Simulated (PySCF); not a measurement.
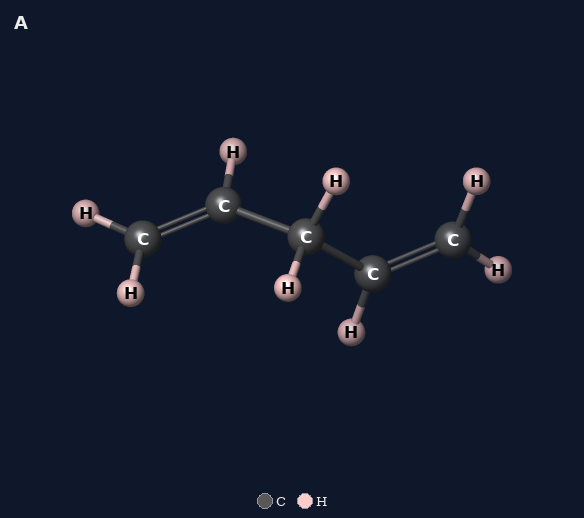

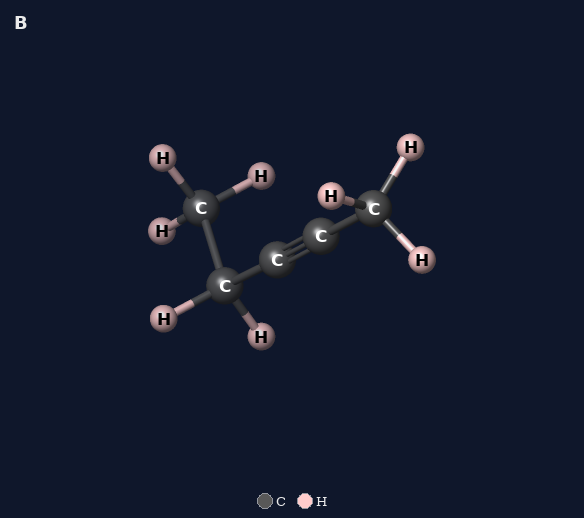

2 stationary structures of one formula. Geometries: PBE0-D3(BJ)/def2-SVP. Electronic energies: PBE0-D3(BJ)/def2-SVP (PySCF 2.14.0), without zero-point energy. No frequency run is at hand to confirm each as a minimum. Each is one conformer, not always the lowest.

**Which structure is the most stable?**

A is lowest; B lies 4.2 kcal/mol above it. A is `C=CCC=C`, B is `CC#CCC`.

Cost: of two timed runs behind this (PBE0-D3(BJ)/def2-SVP geometry optimisation; inputs of 13 atoms), the shorter took 23 s of wall time and the longer 41 s, on one thread (processor not recorded).
